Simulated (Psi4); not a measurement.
# SrO (SMILES [O][Sr]) at CCSD(T)/def2-TZVP (core potential, sweep point 3)

Aim: the vertical ionisation energy of SrO at CCSD(T)/def2-TZVP (core potential, sweep point 3), from 2 runs. 

The calculation is run with Psi4 1.11.

### 1 The structure to begin with

SrO: 2 atoms, total charge 0, spin state singlet. SMILES: `[O][Sr]`. Geometry: relaxed at PBE0-D4/def2-TZVP.

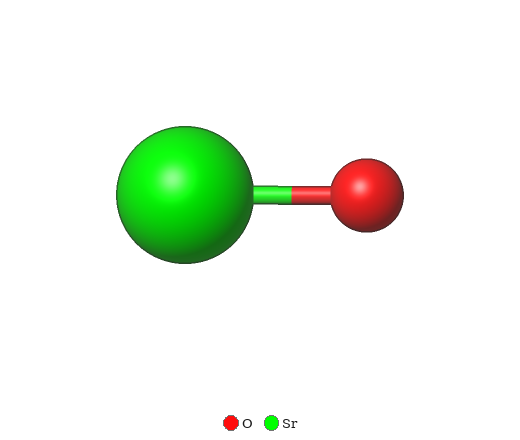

The structure, seen from a chosen angle (oxygen red, strontium green).

### 2 The energy at CCSD(T)/def2-TZVP (core potential, sweep point 3)

calc.inp

```
memory 1.6 GB

molecule {
  0 1
  O      0.00000000     0.00000000     0.08600144
  Sr     0.00000000     0.00000000     3.69944125
  units bohr
  symmetry c1
}

set basis def2-TZVP
set puream true
set scf_type pk
set num_frozen_docc 1

energy('ccsd(t)')
```

Launch:

```console
$ psi4 calc.inp calc.out -n 1
```

calc.out:

```text
[...]
    !!!  WARNING: ECP capability is in beta. Please check occupations closely.  !!!
[...]
  Running in c1 symmetry.
[...]
  Nuclear repulsion =   22.139568999767011
[...]
  Multiplicity = 1
[...]
  Nalpha       = 9
  Nbeta        = 9
[...]
    Number of basis functions: 64
[...]
   @RHF iter   1:  -104.76857430396622   -1.79968e-01   1.44809e-02 DIIS/ADIIS
[...]
   @RHF iter  13:  -105.17655183732661   -1.06297e-11   4.87090e-09 DIIS
[...]
    Orbital Energies [Eh]
    ---------------------
    Doubly Occupied:
       1A    -20.350588     2A     -1.859986     3A     -1.128567
       4A     -1.017632     5A     -1.017632     6A     -0.887746
       7A     -0.280618     8A     -0.280618     9A     -0.275759
[...]
  @RHF Final Energy:  -105.17655183732661
   => Energetics <=
    Nuclear Repulsion Energy =             22.1395689997670111
    One-Electron Energy =                -200.4339532776948545
    Two-Electron Energy =                  73.1178324406012194
    Total Energy =                       -105.1765518373266133
[...]
 Multipole Moments:
 ------------------------------------------------------------------------------------
     Multipole            Electronic (a.u.)      Nuclear  (a.u.)        Total (a.u.)
 ------------------------------------------------------------------------------------
 L = 1.  Multiply by 2.5417464519 to convert [e a0] to [Debye]
 Dipole X            :         -0.0000000            0.0000000           -0.0000000
 Dipole Y            :          0.0000000            0.0000000            0.0000000
 Dipole Z            :         23.2069298          -18.8946732            4.3122566
 Magnitude           :                                                    4.3122566
[...]
      * MP2 total energy                      = -105.618736065856226
[...]
      * CCSD total energy                     = -105.602918733745611
[...]
      * CCSD(T) total energy                  = -105.622856478811016
[...]
```

Run time: 13 s. Hardware: 1 thread of Intel Xeon at 2.70GHz, shared host; peak memory 0.35 GiB.

### 3 The doublet cation at the same level

job.inp

```
memory 1600 MB

molecule m {
  1 2
  O      0.00000000     0.00000000     0.08600144
  Sr     0.00000000     0.00000000     3.69944125
  units au
  symmetry c1
}

set reference uhf
set puream true
set scf_type pk
set num_frozen_docc 1
set maxiter 100

energy_value, wavefunction = energy('ccsd(t)/def2-TZVP', return_wfn=True)
print_variables()
```

Launch:

```console
$ psi4 job.inp job.out -n 1
```

job.out:

```text
[...]
    !!!  WARNING: ECP capability is in beta. Please check occupations closely.  !!!
[...]
  Running in c1 symmetry.
[...]
  Nuclear repulsion =   22.139568999767011
[...]
  Multiplicity = 2
[...]
  Nalpha       = 9
  Nbeta        = 8
[...]
    Number of basis functions: 64
[...]
   @UHF iter   1:  -104.89808324601482   -3.09477e-01   7.69138e-03 ADIIS/DIIS
[...]
   @UHF iter  13:  -105.03012798971713   -3.96483e-12   5.36385e-09 DIIS
[...]
   @S^2 Observed:                7.624063141E-01
[...]
    Orbital Energies [Eh]
    ---------------------
    Alpha Occupied:
       1A    -20.722665     2A     -2.155429     3A     -1.508056
       4A     -1.299703     5A     -1.299703     6A     -1.244789
       7A     -0.744173     8A     -0.666463     9A     -0.666463
    Alpha Virtual:
      10A     -0.175265    11A     -0.115448    12A     -0.115448
      13A     -0.101525    14A     -0.081960    15A     -0.081960
      16A     -0.034149    17A     -0.034149    18A     -0.026096
      19A     -0.010816    20A      0.020724    21A      0.020724
      22A      0.027350    23A      0.027350    24A      0.036710
      25A      0.062976    26A      0.062976    27A      0.153511
[...]
  @UHF Final Energy:  -105.03012798971713
   => Energetics <=
    Nuclear Repulsion Energy =             22.1395689997670111
    One-Electron Energy =                -194.8351196887401215
    Two-Electron Energy =                  67.6654226992559700
    Total Energy =                       -105.0301279897171298
  UHF NO Occupations:
  HONO-2 :    7  A 1.9981485
  HONO-1 :    8  A 1.9980274
[...]
 Multipole Moments:
 ------------------------------------------------------------------------------------
     Multipole            Electronic (a.u.)      Nuclear  (a.u.)        Total (a.u.)
 ------------------------------------------------------------------------------------
 L = 1.  Multiply by 2.5417464519 to convert [e a0] to [Debye]
 Dipole X            :          0.0000003            0.0000000            0.0000003
 Dipole Y            :         -0.0000000            0.0000000           -0.0000000
 Dipole Z            :         21.6327152          -18.8946732            2.7380420
 Magnitude           :                                                    2.7380420
[...]
      * MP2 total energy                      = -105.372390048896506
[...]
      * CCSD total energy                     = -105.386807716367002
[...]
      * CCSD(T) total energy                     = -105.396064362740958
[...]
```

It took 26 s on 1 thread of Intel Xeon at 2.70GHz, shared host; peak memory 0.36 GiB.

### 4 Outcome

At CCSD(T)/def2-TZVP (core potential, sweep point 3), 1 core orbital frozen:

```
                                                                  quantity          value
                                                 singlet SrO: total energy  -105.62286 Eh
                          singlet SrO: HOMO energy (Hartree–Fock orbitals)       -7.50 eV
                          singlet SrO: LUMO energy (Hartree–Fock orbitals)       -0.36 eV
                        singlet SrO: HOMO–LUMO gap (Hartree–Fock orbitals)        7.14 eV
                   singlet SrO: correlation energy (1 core orbital frozen)     -446.3 mEh
                                               singlet SrO: (T) correction     -19.94 mEh
                                                singlet SrO: T1 diagnostic          0.043
                                              doublet cation: total energy  -105.39606 Eh
doublet cation: HOMO energy (Hartree–Fock orbitals) (highest over α and β)      -16.67 eV
 doublet cation: LUMO energy (Hartree–Fock orbitals) (lowest over α and β)       -4.79 eV
                doublet cation: correlation energy (1 core orbital frozen)     -365.9 mEh
                                            doublet cation: (T) correction      -9.26 mEh
                         doublet cation: ⟨S²⟩ of the reference determinant          0.762
                                             doublet cation: T1 diagnostic          0.018
                        vertical ionisation energy (to the doublet cation)       6.171 eV
```

In words: The vertical ionisation energy comes to 6.17 eV (595 kJ/mol). The T1 diagnostic (singlet SrO) of 0.043 is above the customary mark for such species, so a single reference may not serve. The triples (singlet SrO) make up 4.5 % of the correlation energy. The triples (doublet cation) make up 2.5 % of the correlation energy.
